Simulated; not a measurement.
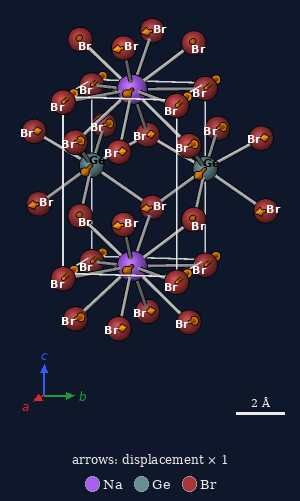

A relaxation of crystalline NaGeBr₅ (built on the MgPPd5-123 type type). The starting structure is drawn; orange arrows show the displacements (the part carried along by the change of the cell is left out), at their true length.

The picture is a ball-and-stick view of the cell of the calculation, seen slightly off an axis.

Case: shaken.

Theory: DFT, PBEsol, plane waves, PAW.

Input
```yaml
crystal:
  lattice:
    - [4.9434747074, 0.0045256313, -0.0004234858]
    - [0.0045256313, 4.8859916121, 0.0174649617]
    - [-0.0006410772, 0.0264386393, 7.4563476956]
  atoms:
    - { symbol: Na, position: [0.4841900446, 0.4789417059, 0.0002497418] }
    - { symbol: Ge, position: [0.0303852557, 0.0071780634, 0.5174210294] }
    - { symbol: Br, position: [-0.0406769266, 0.5239083247, 0.2821091631] }
    - { symbol: Br, position: [-0.0226354523, 0.4870119145, 0.6938116545] }
    - { symbol: Br, position: [0.447687689, 0.0124057511, 0.270188026] }
    - { symbol: Br, position: [0.5163912043, -0.0119844665, 0.6949330508] }
    - { symbol: Br, position: [0.0414792338, 0.0115504859, -0.0271703625] }
kpoints:
  mp_grid: { grid: [4, 4, 2] }
hamiltonian:
  xc: pbesol
scf:
  occupations: { method: fermi_dirac, width: 0.05 }
relax:
  f_tol: 0.01
  cell: {}
  max_steps: 120
```

Launched with:
```bash
dft run input.yaml --threads 4 --pin off --max-ram 4608MiB --backend cpu --events-out ev --progress --plain --runs-dir out
```

Atoms of which element are displaced furthest, and by how much?

Answer. Bromine: up to 2.26 Å, against 1.52 Å for sodium.

What did the optimiser do to the structure, and how much energy did it gain?

Answer. The largest move relative to the cell is that of Br7, 2.26 Å along −a. Largest moves by element: Br 2.26 Å, Na 1.52 Å, Ge 1.23 Å. Cell: a 4.943 → 6.773 Å (+37.0 %), b 4.886 → 5.644 Å (+15.5 %), c 7.456 → 8.904 Å (+19.4 %), α 89.6° → 50.6°, γ 89.9° → 90.0°. Volume +46.0 %. Near-neighbour distances that change, for instance: Na1–Br7 3.174 → 7.338 Å, Na1–Br7 (another image) 3.402 → 7.339 Å, Ge2–Br6 2.867 → 5.749 Å, Br5–Br7 2.991 → 5.385 Å. Near contacts open, among them: Ge2–Br4 (2.71 → 4.73 Å), Ge2–Br6 (2.87 → 5.75 Å), Na1–Br3 (3.35 → 5.34 Å), Na1–Br4 (3.39 → 5.33 Å). Among the angles between lasting bonds that change: Br5–Na1–Br6 178.8° → 100.9°, Br4–Na1–Br6 59.8° → 98.7°, Br5–Ge2–Br6 70.7° → 109.1°. Within 0.06 Å the space group is P1 at the start and P222 at the end; at a tighter tolerance it can be lower. After 35 accepted moves (41 points after the start) the energy has fallen by 2.673 eV per cell of the calculation. Largest force component: 0.43 eV/Å at the start, 0.0043 eV/Å at the end. Pressure: 1.24 GPa at the start and 0.00 GPa at the end. The line search rejected the trial steps at points 15, 26, 37 of the run, counted from 0. The SCF was repeated 3 times at an unchanged geometry on a basis and grid sized afresh for the cell, which shifted the energy by 0.149 eV per cell of the calculation at most. Cost: 2.9 min on 4 threads of Arm Neoverse V1, on a shared host, peak memory 0.61 GiB.
